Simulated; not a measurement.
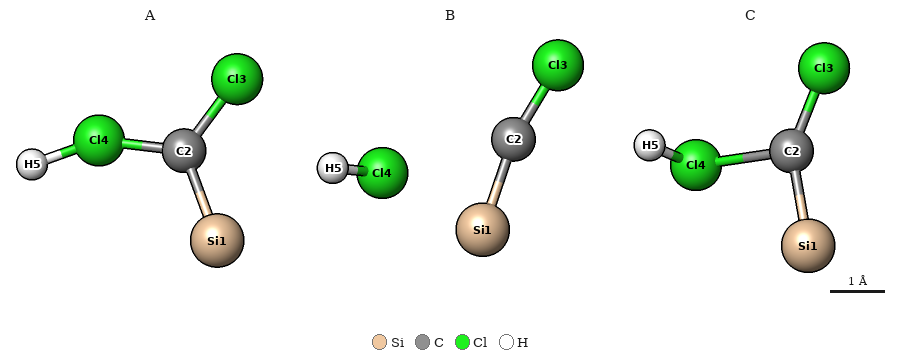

3 geometries from one relaxation of CHCl$_{2}$Si (charge +1), in shuffled order. Style: ball-and-stick. Shown at a tilt.

It is one of the separated reactants of a reaction.

The calculation used RKS PBE-D4/def2-SVP. Settings: force threshold 0.03 eV/Å; at most 250 steps.

Q: Put them in the order of the run, from the start to the converged end.

A: A, C, B. They are steps 0, 9, 24, at +47.6 kcal/mol, +5.85 kcal/mol relative to the last. After 23 accepted moves (24 points after the start) the energy has fallen by 47.6 kcal/mol. Largest force component: 6.3 eV/Å at the start, 0.0097 eV/Å at the end. The line search rejected the trial step at point 22 of the run. The atom that moves furthest after the best rigid fit is Cl4 (0.81 Å). Largest moves by element: Cl 0.81 Å, Si 0.71 Å, C 0.62 Å, H 0.34 Å. Among the contacts that change: Cl3–Cl4 2.853 → 3.983 Å, C2–Cl4 1.655 → 2.750 Å, Si1–Cl4 3.075 → 2.498 Å, Si1–C2 1.887 → 1.781 Å. Bonds break, among them: C2–Cl4 (1.65 → 2.75 Å). Bond angles that change, for instance: Si1–C2–Cl3 120.2° → 166.7°. Cost: 27 s on 2 threads of Arm Neoverse V2 (shared host).
